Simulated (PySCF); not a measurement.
# C₂HNS: NMR shielding calculation

The run: NMR shielding calculation of C₂HNS. Method and program: GIAO HSE06/def2-SVP NMR shielding, non-relativistic, gas phase (PySCF 2.14.0).

The geometry comes from this level: GFN2-xTB. It belongs to a series of runs on one base structure; here: HSE06/def2-SVP; grid level 3; guess atom. Figures and captions count atoms from 1; the log counts them from 0 in places.

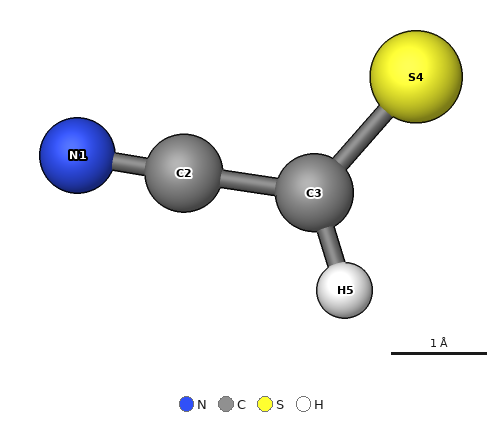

Fig. 1: The structure as given in the input (ball-and-stick view, seen on its broad side; atoms are numbered from 1 in the order of the input).

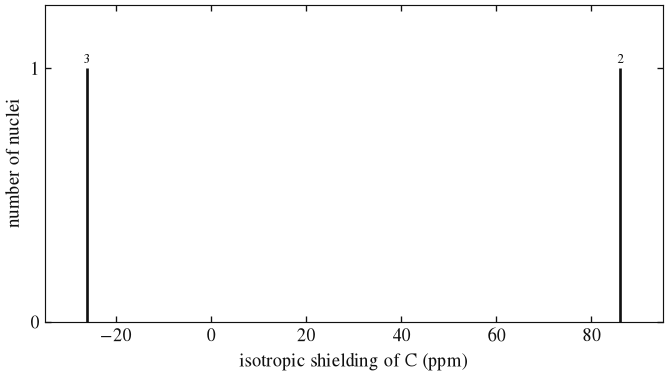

Fig. 2: Isotropic shieldings of the carbon nuclei in this fixed geometry, labelled by atom number; shielding grows to the right, so chemical shift grows to the left. The least shielded is C3 (−25.9 ppm), the most shielded C2 (86.1 ppm).

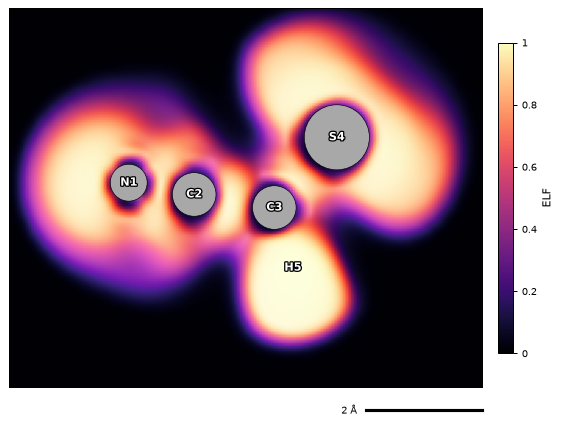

Fig. 3: ELF on the molecular plane. Grey discs, where drawn, cover atomic cores. The section cuts through N, C, S and H sites. C–N (1.15 Å): the ELF peaks at about 0.90 between the atoms (a double or triple bond). C–C (1.40 Å): the ELF peaks at about 0.95 between the atoms (localised, shared-pair bonding).

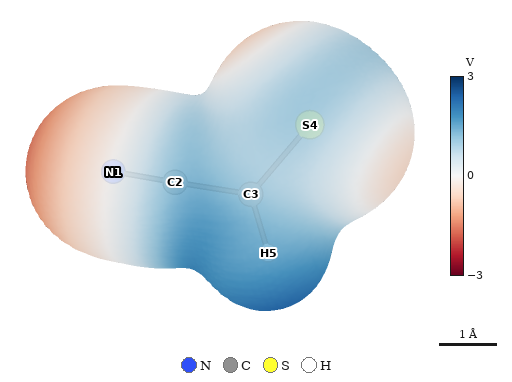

Fig. 4: The electrostatic potential painted on the density surface at 0.004 e/bohr³, seen at a tilt; red is negative and blue positive. Its dipole moment is 2.47 D.

The input and output of the run follow.

## Input file
```
{"job": {"kind": "nmr", "xc": "HSE06", "basis": "def2-SVP", "pop": true, "grid": 3, "scf": {"guess": "atom"}}, "charge": 0, "multiplicity": 1}
N      2.015957    -0.091008     0.241466
C      0.881480     0.015381     0.101155
C     -0.505683     0.123212    -0.070372
S     -1.480383    -1.174604    -0.115060
H     -0.902749     1.129871    -0.174375
```

The first line tells a small driver script what to run in PySCF; the rest is the geometry in Å.

Run as:
```bash
OMP_NUM_THREADS=1 python <driver script> task.json out
```

## The program's output
```
final grid: 70832 points
cycle   1  E = -529.0209062608  dE =  1.014e+00  |g| = 7.940e-01  |ddm| = 3.124e+00
cycle   2  E = -528.4554358427  dE =  5.655e-01  |g| = 1.468e+00  |ddm| = 2.520e+00
cycle   3  E = -529.1810851733  dE = -7.256e-01  |g| = 3.121e-01  |ddm| = 2.041e+00
cycle   4  E = -529.1934959972  dE = -1.241e-02  |g| = 2.227e-01  |ddm| = 3.878e-01
cycle   5  E = -529.2052009710  dE = -1.170e-02  |g| = 7.041e-02  |ddm| = 3.422e-01
cycle   6  E = -529.2068531413  dE = -1.652e-03  |g| = 7.444e-03  |ddm| = 1.144e-01
cycle   7  E = -529.2068696517  dE = -1.651e-05  |g| = 2.399e-03  |ddm| = 1.015e-02
cycle   8  E = -529.2068711146  dE = -1.463e-06  |g| = 5.369e-04  |ddm| = 2.696e-03
cycle   9  E = -529.2068711992  dE = -8.455e-08  |g| = 1.075e-04  |ddm| = 8.266e-04
cycle  10  E = -529.2068712023  dE = -3.132e-09  |g| = 1.935e-05  |ddm| = 1.747e-04
cycle  11  E = -529.2068712024  dE = -1.020e-10  |g| = 2.971e-06  |ddm| = 3.225e-05
converged SCF energy = -529.2068712024

GIAO shielding tensors (ppm)
atom      isotropic    diamagn.    paramagn.     s11        s22        s33       span
  0 N      -39.016     325.882    -364.898   -168.495   -138.944    190.392    358.887
  1 C       86.092     270.697    -184.604    -20.805     -9.314    288.396    309.201
  2 C      -25.902     254.690    -280.592   -192.619    -53.777    168.690    361.309
  3 S    -1008.196    1054.577   -2062.772  -3320.879   -568.808    865.100   4185.980
  4 H       20.973      29.329      -8.356     17.955     20.624     24.339      6.385
```

## Summary

| quantity | value |
| --- | --- |
| outcome | converged |
| total energy | −529.206871 hartree |
| HOMO | −7.12 eV |
| LUMO | −4.21 eV |
| dipole moment | 2.47 D |
| isotropic shielding, N | −39.0 ppm |
| isotropic shielding, C | −25.9 to 86.1 ppm |
| isotropic shielding, S | −1008.2 ppm |
| isotropic shielding, H | 21.0 ppm |
| hardware | 1 CPU thread, shared host |
| wall time | 6.7 s |
| peak memory | 0.35 GiB |

## Notes

Settings noted for this run: HSE06/def2-SVP; grid level 3; guess atom.

Hardware used: one thread of Intel Xeon 6975P-C. The machine was shared with other jobs.
